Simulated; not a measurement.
# Diamond(111) ending in F: the two faces of one slab

A diamond(111) slab of 6 atomic planes whose upper face ends in F on 75 % of the surface atoms and hydrogen on the rest, and whose lower face ends in hydrogen (a = 2.522 Å in the plane for the 1 × 1 cell; the run's own cell, to which the k-points belong, is 2 × 2). Each panel weighs the states by their share in the outer region on that side and the vacuum beyond, unfolded onto the zone of the 1 × 1 surface cell. Taken from a PBE calculation by the program (a plane-wave cutoff of 420 eV and 6 × 6 × 1 k-points). Zero is the highest filled state on the path.

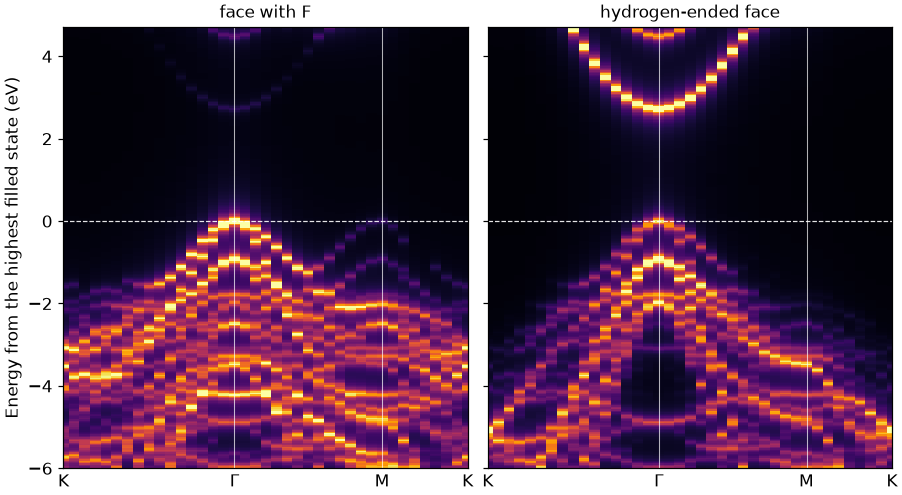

Some levels keep to one side. These, for example, have over 60 % of the weight in the outer layers of one face and under 10 % in those of the other:

| held by | point | energy (eV) | share there (%) | share at the other face (%) |
| --- | --- | --- | --- | --- |
| face with F | Γ | −4.22 | 99 | 0 |
| face with F | Γ | −3.48 | 97 | 0 |
| face with F | Γ | −3.29 | 97 | 0 |
| hydrogen-ended face | Γ | 2.72 | 87 | 2 |
| hydrogen-ended face | K | −5.08 | 81 | 5 |

For comparison, half of the levels shown have more than 41 % of their weight in the outer layers with F and more than 29 % in those of the other face. In so thin a slab bulk bands appear as separate lines too, which reach both faces. Empty levels, the lowest ones included, can lie mostly in the vacuum beyond the atoms, which counts to the nearer face. For this picture levels are drawn 120 meV wide (full width at half height); bright means much weight. Each panel has its own colour scale. Spin–orbit coupling is left out.

Measured cost: 87 s on 4 threads of Arm Neoverse V1, shared host (SCF, states at listed k-points and DOS, PBE, H5C24F3, 32 atoms, k-mesh 6×6×1, cutoff 420 eV).
